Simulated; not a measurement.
# Zr3Ga2: one candidate structure

Where does Zr3Ga2 go from the start given, A-type sesquioxide type (P-3m1, No. 164)?

Program: an electronic-structure code. Level of theory: DFT PBE, scalar-relativistic, plane waves, PAW. These are calculated values, not measurements.

## Step 1: The structure to begin with

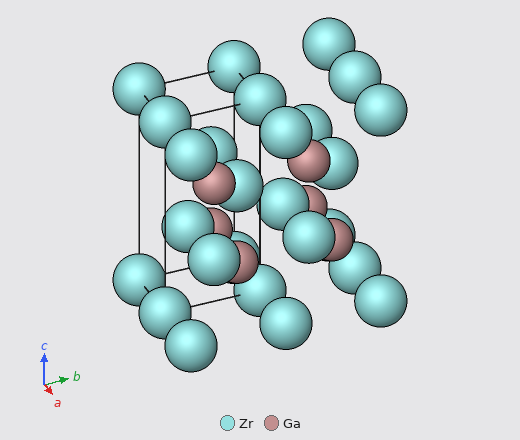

Start, viewed slightly off an axis; zirconium light teal, gallium pink. 2×2×1 cells are drawn. Atoms on the faces are drawn again on the opposite ones.

As a file:

```
CELL_PARAMETERS angstrom
4.18394 0.00000 0.00000
-2.09197 3.62340 0.00000
0.00000 0.00000 6.50954
ATOMIC_POSITIONS crystal
Zr 0.00000 0.00000 0.00000
Zr 0.33333 0.66667 0.64500
Zr 0.66667 0.33333 0.35500
Ga 0.33333 0.66667 0.24500
Ga 0.66667 0.33333 0.75500
```

## Step 2: A first look at the start

Contents of input.yaml:

```yaml
crystal:
  lattice:
    - [4.1839437471, 0.0, 0.0]
    - [-2.0919718736, 3.623401573, 0.0]
    - [0.0, 0.0, 6.5095368451]
  atoms:
    - { symbol: Zr, position: [0.0, 0.0, 0.0] }
    - { symbol: Zr, position: [0.3333333333, 0.6666666667, 0.645] }
    - { symbol: Zr, position: [0.6666666667, 0.3333333333, 0.355] }
    - { symbol: Ga, position: [0.3333333333, 0.6666666667, 0.245] }
    - { symbol: Ga, position: [0.6666666667, 0.3333333333, 0.755] }
basis:
  ecutwfc: 420
kpoints:
  mp_grid: { grid: [6, 6, 4] }
hamiltonian:
  xc: pbe
scf:
  occupations: { method: gaussian, width: 0.1 }
  lower_state_search: "off"
output:
  forces: true
  stress: true
  eigenvalues: true
```

Launch:

```
> dft run input.yaml --threads 1 --pin off --max-ram 2560MiB --backend cpu --events-out ev --progress --plain --runs-dir out
```

The program printed, cut to the lines that bear on the results:

```text
Warning: RAYON_NUM_THREADS=1 ignored (pool sized by the plan → 1); use --threads N
[...]
Pseudopotentials: kind: paw
Pseudopotential: Zr, paw, valence charge 12, recommended cutoff 420 eV (normal), Zr.paw
Pseudopotential: Ga, paw, valence charge 13, recommended cutoff 420 eV (normal), Ga.paw
Functional definition: PBE
[...]
Crystal: 5 atoms, lattice volume = 98.685 Å³
Basis set: ecut = 420 eV, 1911 PW (Γ), exchange–correlation on 60×60×90 points (8 copies of the dense FFT grid, shifted against one another)
Bands: 38, of which v1, the nominal top of the filled ones, is band 31 counted from 1 (30 counted from 0)
Symmetry: 12 space group operations
Space group: P-3m1 (ITA 164), of the structure as read, at distance tolerance 4.6e-5 Å
[...]
SCF converged after 8 iterations
Free energy (F): -20116.837958 eV
[...]
E sigma→0 (E₀):  -20116.827501 eV
Entropy (-TS):   -0.020913 eV (-4.183 meV/atom)
Fermi energy:    13.251002 eV
[...]
--- Forces (eV/Å), atoms counted from 1 ---
  atom   1  Zr     0.00000000    -0.00000000     0.00000000
  atom   2  Zr    -0.00000000    -0.00000000     0.86396847
  atom   3  Zr     0.00000000     0.00000000    -0.86396847
  atom   4  Ga    -0.00000000     0.00000000    -3.41754954
  atom   5  Ga     0.00000000    -0.00000000     3.41754954
[...]
--- Stress (GPa, compression-positive) ---
       17.863795      -0.000000       0.000000
       -0.000000      17.863795      -0.000000
        0.000000      -0.000000      15.970818
  P = ⅓ Tr σ = 17.2328 GPa (172.328 kbar)
--- Band table (eV; the first three rows and the last of 24) ---
[...]
```

Wall time 5.4 s (1 thread of Intel Xeon Platinum 8375C at 2.90GHz (Ice Lake), shared host); peak memory 0.45 GiB.

The probe gives pressure 17.2 GPa, largest force 3.42 eV/Å, gap on this mesh none (metal). With stress or forces this large, a rough relaxation on a coarse mesh goes ahead of the careful one.

## Step 3: A loose first relaxation

Changes to input.yaml since step 2:

```diff
@@ -24 +24,6 @@
   eigenvalues: true
+relax:
+  adjacent_minimum: "off"
+  f_tol: 0.04
+  max_steps: 70
+  cell: { stress_tol: 0.4 }
```

Launch:

```
> dft run input.yaml --threads 1 --pin off --max-ram 2560MiB --backend cpu --events-out ev --progress --plain --runs-dir out
```

The program printed:

```text
Warning: RAYON_NUM_THREADS=1 ignored (pool sized by the plan → 1); use --threads N
Engine: dft, x86_64-unknown-linux-gnu
[... 4 set-up lines as earlier in the session ...]
  parameter kappa = 0.804
  parameter beta = 0.06672455060314922
  exchange = pbe_x(kappa = kappa, mu = beta*pi^2/3)
  correlation = pbe_c(beta = beta)
Crystal: 5 atoms, lattice volume = 98.685 Å³
Basis set: ecut = 420 eV, 1911 PW (Γ), exchange–correlation on 60×60×90 points (8 copies of the dense FFT grid, shifted against one another)
Bands: 38, of which v1, the nominal top of the filled ones, is band 31 counted from 1 (30 counted from 0)
[... 2 set-up lines as earlier in the session ...]
k-points: 24 of 144
Non-local potential: Zr, projectors of the file, l = 0: 3, l = 1: 2, l = 2: 2, l = 3: 2
Non-local potential: Ga, projectors of the file, l = 0: 2, l = 1: 2, l = 2: 3, l = 3: 1
PAW form: soft (Blöchl's): semilocal exchange-correlation on the pseudo side does not see the compensation charge
PAW one-centre angular grid: Zr, 590 points (default); XC on 64 Gauss nodes
PAW one-centre angular grid: Ga, 590 points (default); XC on 64 Gauss nodes
Initial density: superposition of atomic densities (neutral atoms: chi_scale 0, normalization atom), corrected by the library's trained network
Initial wavefunctions: pseudopotential atomic-orbital guess
Functional: x = pbe(κ = 0.804, μ = 0.2195149727645171), c = pbe(β = 0.06672455060314922)
SCF iter   1: F=—  HF=-20116.839384 eV  |F-HF|=—  |Δ(HF+E_count)|=         —  Δρ=5.02e-3  dr2=1.75e-2  ethr=1.77e-3  ⟨swp⟩=5.8  Hψ=3702  notcnv=0
preconditioner: auto → Kerker (q_TF=auto, 2.525 Å⁻¹)  [metal: Δε(μ)=0.016 eV  Ē_g=16.251 eV  σ=0.100 eV  W_gap=0.09  n_scr=22 (ndim 8)  ℏωp=28.0 eV  f_vac=0.000  D(μ)=4.20/eV (n_scr^D=34)]
SCF iter   2: F=—  HF=-20116.838616 eV  |F-HF|=—  |Δ(HF+E_count)|=   7.67e-4  Δρ=3.03e-3  dr2=7.21e-3  ethr=2.82e-5  ⟨swp⟩=1.0  Hψ=1104  notcnv=0
SCF iter   3: F=—  HF=-20116.838010 eV  |F-HF|=—  |Δ(HF+E_count)|=   6.07e-4  Δρ=4.05e-4  dr2=1.93e-4  ethr=1.16e-5  ⟨swp⟩=2.0  Hψ=1093  notcnv=0  defer=1
SCF iter   4: F=—  HF=-20116.838003 eV  |F-HF|=—  |Δ(HF+E_count)|=   6.57e-6  Δρ=1.98e-4  dr2=4.93e-5  ethr=3.12e-7  ⟨swp⟩=2.0  Hψ=1467  notcnv=0  defer=1
SCF iter   5: F=—  HF=-20116.837960 eV  |F-HF|=—  |Δ(HF+E_count)|=   4.29e-5  Δρ=1.01e-4  dr2=1.06e-5  ethr=7.95e-8  ⟨swp⟩=2.0  Hψ=1327  notcnv=0  defer=1
SCF iter   6: F=—  HF=-20116.837958 eV  |F-HF|=—  |Δ(HF+E_count)|=   2.83e-6  Δρ=3.25e-5  dr2=1.75e-6  ethr=1.71e-8  ⟨swp⟩=2.0  Hψ=1122  notcnv=0  defer=1
SCF iter   7: F=—  HF=-20116.837958 eV  |F-HF|=—  |Δ(HF+E_count)|=   3.71e-8  Δρ=9.07e-6  dr2=1.52e-7  ethr=2.83e-9  ⟨swp⟩=2.0  Hψ=1037  notcnv=0  defer=1
SCF iter   8: F=-20116.837958 eV  HF=-20116.837958 eV  |F-HF|=2.75e-9  |Δ(HF+E_count)|=   5.20e-9  Δρ=2.24e-6  dr2=8.19e-9  ethr=1.61e-10  ⟨swp⟩=7.8  Hψ=3104  notcnv=0
SCF 1 converged in 8 iterations: F = -20116.837958 eV  dr2 = 8.19e-9
relax step   1: F+E_penalty+E_count = -20116.83795751 eV  Δ(F+E_penalty+E_count) = +0.000e0 eV  max|allowed force component| = 3.418e0 eV/Å  Δτ_max = 0.0000 Å  P = +17.233 GPa  Ω = 98.685 Å³  (8 SCF iters, dr2 threshold 1.00e-7 eV, accepted)
Crystal: 5 atoms, lattice volume = 107.515 Å³
Basis set: ecut = 420 eV, 2105 PW (Γ), exchange–correlation on 60×60×90 points (8 copies of the dense FFT grid, shifted against one another)
Initial density: handed on by an earlier stage of this run
Initial wavefunctions: those handed on with the density
SCF iter   1: F=—  HF=-20118.571572 eV  |F-HF|=—  |Δ(HF+E_count)|=         —  Δρ=2.40e-2  dr2=2.74e0  ethr=3.10e-3  ⟨swp⟩=7.6  Hψ=3484  notcnv=0
preconditioner: auto → Kerker (q_TF=auto, 2.489 Å⁻¹)  [metal: Δε(μ)=0.024 eV  Ē_g=10.457 eV  σ=0.100 eV  W_gap=0.13  n_scr=22 (ndim 8)  ℏωp=22.1 eV  f_vac=0.000  D(μ)=2.63/eV (n_scr^D=22)]
SCF iter   2: F=—  HF=-20118.300934 eV  |F-HF|=—  |Δ(HF+E_count)|=   2.71e-1  Δρ=9.02e-3  dr2=1.74e-1  ethr=3.10e-3  ⟨swp⟩=2.0  Hψ=1232  notcnv=0  defer=34
SCF iter   3: F=—  HF=-20118.274223 eV  |F-HF|=—  |Δ(HF+E_count)|=   2.67e-2  Δρ=4.26e-3  dr2=4.01e-2  ethr=2.81e-4  ⟨swp⟩=2.0  Hψ=1034  notcnv=0  defer=34
SCF iter   4: F=—  HF=-20118.269392 eV  |F-HF|=—  |Δ(HF+E_count)|=   4.83e-3  Δρ=1.75e-3  dr2=3.58e-3  ethr=6.46e-5  ⟨swp⟩=2.0  Hψ=1332  notcnv=0  defer=34
SCF iter   5: F=—  HF=-20118.266524 eV  |F-HF|=—  |Δ(HF+E_count)|=   2.87e-3  Δρ=7.26e-4  dr2=7.27e-4  ethr=5.77e-6  ⟨swp⟩=2.0  Hψ=1324  notcnv=0  defer=34
SCF iter   6: F=—  HF=-20118.266498 eV  |F-HF|=—  |Δ(HF+E_count)|=   2.60e-5  Δρ=2.38e-4  dr2=5.36e-5  ethr=1.17e-6  ⟨swp⟩=2.0  Hψ=1329  notcnv=0  defer=34
SCF iter   7: F=—  HF=-20118.266463 eV  |F-HF|=—  |Δ(HF+E_count)|=   3.53e-5  Δρ=6.16e-5  dr2=5.14e-6  ethr=8.65e-8  ⟨swp⟩=2.0  Hψ=1352  notcnv=0  defer=34
SCF iter   8: F=—  HF=-20118.266463 eV  |F-HF|=—  |Δ(HF+E_count)|=   1.86e-7  Δρ=1.76e-5  dr2=8.77e-7  ethr=8.29e-9  ⟨swp⟩=2.0  Hψ=1324  notcnv=0  defer=34
SCF iter   9: F=-20118.266463 eV  HF=-20118.266463 eV  |F-HF|=3.94e-8  |Δ(HF+E_count)|=   7.77e-8  Δρ=6.05e-6  dr2=9.48e-8  ethr=8.06e-10  ⟨swp⟩=9.8  Hψ=4035  notcnv=0
SCF 2 converged in 9 iterations: F = -20118.266463 eV  dr2 = 9.48e-8
relax step   2: F+E_penalty+E_count = -20118.26646312 eV  Δ(F+E_penalty+E_count) = -1.429e0 eV  max|allowed force component| = 1.179e0 eV/Å  Δτ_max = 0.1950 Å  P = +2.873 GPa  Ω = 107.515 Å³  energy of the carried Pulay correction = -1.717e-3 eV  (9 SCF iters, dr2 threshold 5.00e-7 eV, accepted)
Crystal: 5 atoms, lattice volume = 108.245 Å³
Basis set: ecut = 420 eV, 2151 PW (Γ), exchange–correlation on 60×60×90 points (8 copies of the dense FFT grid, shifted against one another)
iter 1 solved again at ethr=3.35e-4 eV; its pass at ethr=3.10e-3 eV (dr2=2.08e-1 eV) is discarded
SCF iter   1: F=—  HF=-20118.627878 eV  |F-HF|=—  |Δ(HF+E_count)|=         —  Δρ=9.68e-3  dr2=2.08e-1  ethr=3.35e-4  ⟨swp⟩=1.2  Hψ=5290  notcnv=0
preconditioner: auto → Resta (q_TF=auto, 2.486 Å⁻¹)  ε∞=5.6  [insulator: Δε(μ)=0.145 eV  Ē_g=10.246 eV  σ=0.100 eV  W_gap=0.68  n_scr=22 (ndim 8)  ℏωp=22.0 eV  f_vac=0.000  D(μ)=2.63/eV (n_scr^D=22)  ε∞_Penn≈5.6]
SCF iter   2: F=—  HF=-20118.602119 eV  |F-HF|=—  |Δ(HF+E_count)|=   2.58e-2  Δρ=4.88e-3  dr2=3.31e-2  ethr=3.35e-4  ⟨swp⟩=1.4  Hψ=929  notcnv=0
SCF iter   3: F=—  HF=-20118.596976 eV  |F-HF|=—  |Δ(HF+E_count)|=   5.14e-3  Δρ=9.33e-4  dr2=7.47e-4  ethr=5.34e-5  ⟨swp⟩=2.1  Hψ=1276  notcnv=0
SCF iter   4: F=—  HF=-20118.597143 eV  |F-HF|=—  |Δ(HF+E_count)|=   1.67e-4  Δρ=2.80e-4  dr2=8.08e-5  ethr=1.20e-6  ⟨swp⟩=2.0  Hψ=1382  notcnv=0
SCF iter   5: F=—  HF=-20118.597154 eV  |F-HF|=—  |Δ(HF+E_count)|=   1.13e-5  Δρ=2.16e-4  dr2=3.16e-5  ethr=1.30e-7  ⟨swp⟩=3.2  Hψ=1609  notcnv=0
SCF iter   6: F=—  HF=-20118.597116 eV  |F-HF|=—  |Δ(HF+E_count)|=   3.86e-5  Δρ=3.57e-5  dr2=2.03e-6  ethr=5.10e-8  ⟨swp⟩=2.9  Hψ=1504  notcnv=0
SCF iter   7: F=-20118.597116 eV  HF=-20118.597116 eV  |F-HF|=2.90e-8  |Δ(HF+E_count)|=   5.14e-7  Δρ=8.03e-6  dr2=1.42e-7  ethr=8.06e-10  ⟨swp⟩=7.5  Hψ=4362  notcnv=0
SCF 3 converged in 7 iterations: F = -20118.597116 eV  dr2 = 1.42e-7
relax step   3: F+E_penalty+E_count = -20118.59711604 eV  Δ(F+E_penalty+E_count) = -3.307e-1 eV  max|allowed force component| = 3.313e-1 eV/Å  Δτ_max = 0.1379 Å  P = +0.378 GPa  Ω = 108.245 Å³  energy of the carried Pulay correction = -1.853e-3 eV  (7 SCF iters, dr2 threshold 5.00e-7 eV, accepted)
[... 13 lines left out ...]
relax step   4: F+E_penalty+E_count = -20118.76372235 eV  Δ(F+E_penalty+E_count) = -1.666e-1 eV  max|allowed force component| = 4.222e-1 eV/Å  Δτ_max = 0.0590 Å  P = +0.709 GPa  Ω = 107.388 Å³  energy of the carried Pulay correction = -1.694e-3 eV  (8 SCF iters, dr2 threshold 5.00e-7 eV, accepted)
[... 12 lines left out ...]
relax step   5: F+E_penalty+E_count = -20118.89572247 eV  Δ(F+E_penalty+E_count) = -1.320e-1 eV  max|allowed force component| = 2.241e-1 eV/Å  Δτ_max = 0.0227 Å  P = +0.997 GPa  Ω = 106.320 Å³  energy of the carried Pulay correction = -1.494e-3 eV  (7 SCF iters, dr2 threshold 5.00e-7 eV, accepted)
[... 13 lines left out ...]
relax step   6: F+E_penalty+E_count = -20118.66039677 eV  Δ(F+E_penalty+E_count) = +2.353e-1 eV  max|allowed force component| = 1.797e0 eV/Å  Δτ_max = 0.1955 Å  P = -0.216 GPa  Ω = 107.593 Å³  energy of the carried Pulay correction = -1.732e-3 eV  (9 SCF iters, dr2 threshold 5.00e-7 eV, rejected (line search))
[... 15 lines left out ...]
relax step   7: F+E_penalty+E_count = -20118.90762156 eV  Δ(F+E_penalty+E_count) = -1.190e-2 eV  max|allowed force component| = 6.417e-2 eV/Å  Δτ_max = 0.0220 Å  P = -0.326 GPa  Ω = 107.445 Å³  energy of the carried Pulay correction = -1.704e-3 eV  (9 SCF iters, accepted)
[... 10 lines left out ...]
relax step   8: F+E_penalty+E_count = -20118.90886766 eV  Δ(F+E_penalty+E_count) = -1.246e-3 eV  max|allowed force component| = 1.020e-2 eV/Å  Δτ_max = 0.0106 Å  P = -0.034 GPa  Ω = 107.075 Å³  energy of the carried Pulay correction = -1.635e-3 eV  (6 SCF iters, dr2 threshold 2.57e-7 eV, accepted)
Basis set: ecut = 420 eV, 2149 PW (Γ), exchange–correlation on 64×64×80 points (8 copies of the dense FFT grid, shifted against one another)
Initial wavefunctions: pseudopotential atomic-orbital guess (no wavefunctions were taken with the density)
iter 1 solved again at ethr=1.27e-7 eV; its pass at ethr=3.10e-3 eV (dr2=7.86e-5 eV) is discarded
SCF iter   1: F=—  HF=-20118.909782 eV  |F-HF|=—  |Δ(HF+E_count)|=         —  Δρ=1.64e-3  dr2=7.53e-5  ethr=1.27e-7  ⟨swp⟩=3.0  Hψ=5862  notcnv=0
preconditioner: auto → Resta (q_TF=auto, 2.491 Å⁻¹)  ε∞=5.6  [insulator: Δε(μ)=0.155 eV  Ē_g=10.282 eV  σ=0.100 eV  W_gap=0.72  n_scr=22 (ndim 8)  ℏωp=22.1 eV  f_vac=0.000  D(μ)=1.87/eV (n_scr^D=8)  ε∞_Penn≈5.6]
SCF iter   2: F=—  HF=-20118.915488 eV  |F-HF|=—  |Δ(HF+E_count)|=   5.71e-3  Δρ=8.45e-4  dr2=3.09e-5  ethr=1.21e-7  ⟨swp⟩=2.0  Hψ=1280  notcnv=0
SCF iter   3: F=—  HF=-20118.917232 eV  |F-HF|=—  |Δ(HF+E_count)|=   1.74e-3  Δρ=2.70e-4  dr2=2.35e-6  ethr=4.99e-8  ⟨swp⟩=2.0  Hψ=1194  notcnv=0
SCF iter   4: F=—  HF=-20118.917430 eV  |F-HF|=—  |Δ(HF+E_count)|=   1.98e-4  Δρ=1.40e-5  dr2=7.75e-8  ethr=3.79e-9  ⟨swp⟩=2.0  Hψ=1294  notcnv=0
SCF iter   5: F=—  HF=-20118.917430 eV  |F-HF|=—  |Δ(HF+E_count)|=   3.58e-7  Δρ=3.37e-6  dr2=8.27e-9  ethr=1.25e-10  ⟨swp⟩=2.0  Hψ=1338  notcnv=0
SCF iter   6: F=-20118.917430 eV  HF=-20118.917430 eV  |F-HF|=3.95e-9  |Δ(HF+E_count)|=   4.21e-9  Δρ=1.53e-6  dr2=6.65e-10  ethr=5.16e-12  ⟨swp⟩=4.0  Hψ=2920  notcnv=0
SCF 9 converged in 6 iterations: F = -20118.917430 eV  dr2 = 6.65e-10
relax step   9: F+E_penalty+E_count = -20118.91743043 eV  Δ(F+E_penalty+E_count) = -8.563e-3 eV  max|allowed force component| = 9.923e-3 eV/Å  Δτ_max = 0.0000 Å  P = +0.104 GPa  Ω = 107.075 Å³  stress off target by 1.58e-1 GPa  SCF on the basis re-selected at this cell (its energy is not comparable with the rows above)  (6 SCF iters)
basis re-selected at this cell: Δ(F+E_penalty+E_count) = -8.563e-3 eV, ΔP = +0.137 GPa vs the last step (what re-selecting the basis moved, of the pressure what is left beyond the Pulay correction that the steps carried, after the strain that the cell walked since its last selection, with what the two solves' SCF thresholds leave and, on support functions, any second-order correction that the steps lacked; it is no measure of the basis error at this ecutwfc). The dense FFT grid was sized anew with the basis: this SCF ran on 32×32×40 points, the steps before it on 30×30×45, so part of this shift can come from that change (see relax.cell in the input reference). This SCF's stress stands 1.58e-1 GPa from its target on what of the cell is left free (relax.cell.stress_tol is 4.00e-1 GPa) and its largest allowed force component is 9.92e-3 eV/Å (relax.f_tol is 4.00e-2 eV/Å): within both
SCF converged after 6 iterations
Free energy (F): -20118.917430 eV
Harris-Foulkes:  -20118.917430 eV  (|F-HF|=3.95e-9)
Internal energy: -20118.908091 eV  (E = F + TS)
E sigma→0 (E₀):  -20118.912760 eV
Entropy (-TS):   -0.009340 eV (-1.868 meV/atom)
Fermi energy:    12.263158 eV
--- Per-component energies (eV) ---
  E_band       = -349.185337
  E_kinetic    = 1230.440983
  E_local      = -5895.464240  (includes V_loc(G=0)·N_el)
  E_nonlocal   = 1083.180934
  E_hartree    = 2487.004829
  E_xc         = -624.967372
  E_vxc        = -691.039820  (∫ρ·V_xc dr)
  E_paw        = -12832.076368  (= ΣΔE_a)
  E_vpaw       = -1050.312551  (= ΣTr[D̂ρ^β])
  E_aug_tail   = -0.000162  (compensation charges beyond the density's cutoff)
  E_ewald      = -5567.026696
  E_smearing   = -0.009340  (= −TS)
  E_closure    = -0.000000  (closes the sum)
  Σ components = -20118.917430   (vs F -20118.917430, Δ=0.00e0)
--- Forces (eV/Å), atoms counted from 1 ---
  atom   1  Zr    -0.00000000    -0.00000000     0.00000000
  atom   2  Zr     0.00000000     0.00000000    -0.00992288
  atom   3  Zr    -0.00000000    -0.00000000     0.00992288
  atom   4  Ga     0.00000000     0.00000000    -0.00270354
  atom   5  Ga    -0.00000000    -0.00000000     0.00270354
  max |Σ_I F_I| component: 6.94e-18 eV/Å
--- Stress (GPa, compression-positive) ---
        0.158431      -0.000000      -0.000000
       -0.000000       0.158431       0.000000
       -0.000000       0.000000      -0.006035
  P = ⅓ Tr σ = 0.1036 GPa (1.036 kbar)
--- Band table (eV; the first three rows and the last of 24) ---
  k-point 0: bands = ["-36.6478", "-36.5774", "-36.5624", "-14.7531", "-14.7438", "-14.7296", "-14.7296", "-14.7161", "-14.7161", "-14.4944", "-14.4829", "-14.4829", "-1.9666", "-1.9377", "-1.9377", "-1.9288", "-1.9288", "-1.9271", "-1.9093", "-1.9093", "-1.8480", "-1.8480", "3.8051", "6.8176", "9.3727", "9.9221", "9.9221", "11.0346", "11.0346", "11.1456", "11.1456", "14.1016", "14.1625", "14.3618", "14.3618", "14.4703", "14.4703", "14.9623"]
  k-point 1: bands = ["-36.6410", "-36.5963", "-36.5503", "-14.7963", "-14.7766", "-14.7766", "-14.6774", "-14.6478", "-14.6478", "-14.5229", "-14.5044", "-14.5044", "-1.9510", "-1.9358", "-1.9358", "-1.9260", "-1.9260", "-1.9211", "-1.9102", "-1.9102", "-1.8491", "-1.8491", "4.0828", "6.5502", "9.2762", "9.6088", "9.6088", "11.0715", "11.0715", "11.6534", "11.6534", "12.9770", "13.5439", "13.5439", "13.8193", "15.2400", "15.2400", "15.3021"]
  k-point 2: bands = ["-36.6262", "-36.6174", "-36.5439", "-14.8132", "-14.7957", "-14.7957", "-14.6043", "-14.5852", "-14.5852", "-14.5844", "-14.5481", "-14.5481", "-1.9337", "-1.9337", "-1.9322", "-1.9233", "-1.9233", "-1.9184", "-1.9111", "-1.9111", "-1.8503", "-1.8503", "4.4897", "6.0866", "9.3461", "9.3966", "9.3966", "11.2277", "11.2277", "11.7903", "11.7903", "12.1596", "13.8234", "13.8234", "14.1059", "14.2669", "14.4158", "14.4158"]
  k-point 23: bands = ["-36.6068", "-36.5895", "-36.5895", "-14.8974", "-14.8974", "-14.8624", "-14.5644", "-14.5644", "-14.5414", "-14.5333", "-14.5333", "-14.5250", "-1.9502", "-1.9325", "-1.9325", "-1.9265", "-1.9265", "-1.9194", "-1.9159", "-1.8862", "-1.8862", "-1.8513", "6.2536", "6.2536", "9.1542", "9.1785", "9.1785", "11.2078", "11.5467", "11.5467", "12.3706", "12.3706", "12.3991", "12.9249", "13.5319", "14.4126", "14.4126", "14.6879"]
--- Relaxed structure (8 steps of the walk, 7 accepted, 1 SCFs on fresh bases) ---
  F+E_penalty+E_count = -20118.91743043 eV   max|allowed force component| = 9.923e-3 eV/Å   (the final SCF, on the basis selected at the relaxed cell)
  cell:  # Å, volume = 107.0753 Å³
    - [4.639894290132807, 3.2013455194511145e-11, -1.35821666103231e-18]
    - [-2.319947145094128, 4.018266326113369, 2.716433322064623e-18]
    - [-2.1131645005611394e-18, 3.660108279664472e-18, 5.743050782037332]
  atoms:
    - { symbol: Zr, position: [6.015536829842288e-34, -1.133920838042238e-34, -7.461707105001329e-19] }
    - { symbol: Zr, position: [0.3333333333333333, 0.6666666666666666, 0.6632629912320204] }
    - { symbol: Zr, position: [0.6666666666666665, 0.3333333333333333, 0.3367370087679795] }
    - { symbol: Ga, position: [0.3333333333333333, 0.6666666666666666, 0.18186112409891683] }
    - { symbol: Ga, position: [0.6666666666666665, 0.3333333333333333, 0.8181388759010833] }
```

Run time: 54 s. Hardware: 1 thread of Intel Xeon Platinum 8375C at 2.90GHz (Ice Lake), shared host; peak memory 0.47 GiB.

The steps of the relaxation:

```
step  energy from step 1 (eV/cell)  largest force component (eV/Å)  pressure (GPa)  volume (Å³)
   1                        0.0000                          3.4175           17.23        98.69
   2                       -1.4285                          1.1791            2.87       107.51
   3                       -1.7592                          0.3313            0.38       108.24
   4                       -1.9258                          0.4222            0.71       107.39
   5                       -2.0578                          0.2241            1.00       106.32
   6                       -1.8224                          1.7968           -0.22       107.59
   7                       -2.0697                          0.0642           -0.33       107.44
   8                       -2.0709                          0.0102           -0.03       107.08
   9                       -2.0795                          0.0099            0.10       107.08
```

Step 1 is the start. Step 9 repeats the geometry before it on a plane-wave basis chosen anew for that cell, so its energy need not be comparable with the rows above. Step 6 was tried and not accepted.

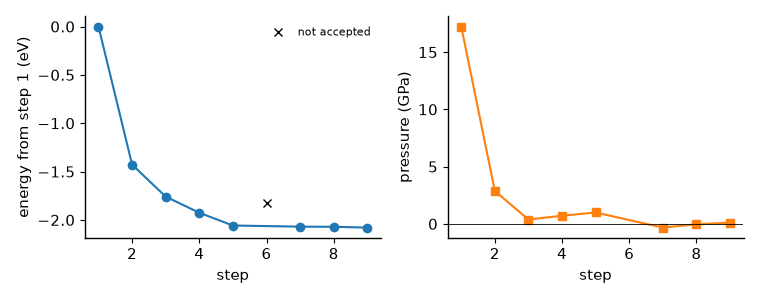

Energy and pressure along the relaxation.

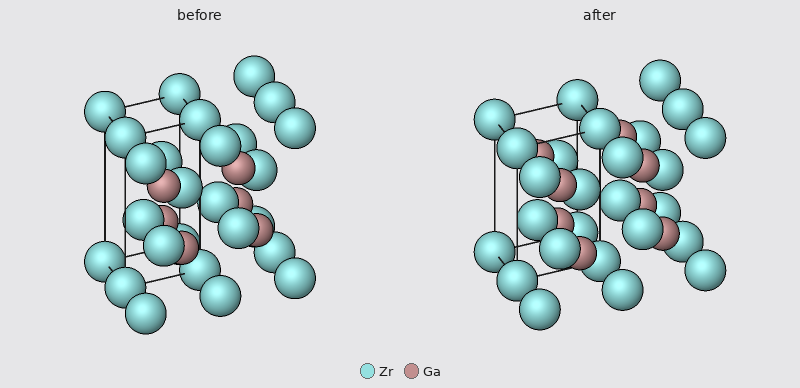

The structure before (left) and after (right) the relaxation, drawn at the same scale.

|  | before | after | change |
| --- | --- | --- | --- |
| a (Å) | 4.184 | 4.640 | +10.9 % |
| b (Å) | 4.184 | 4.640 | +10.9 % |
| c (Å) | 6.510 | 5.743 | -11.8 % |
| volume (Å³/atom) | 19.74 | 21.42 | +8.5 % |
| shortest distance (Å) | 2.519 | 2.765 | +9.7 % |
| space group (0.01 Å) | P-3m1 | P-3m1 | same |

The run keeps the 12 symmetry operations of the start, so it could not have lowered the symmetry.

(Continued in part 2 of 2.)
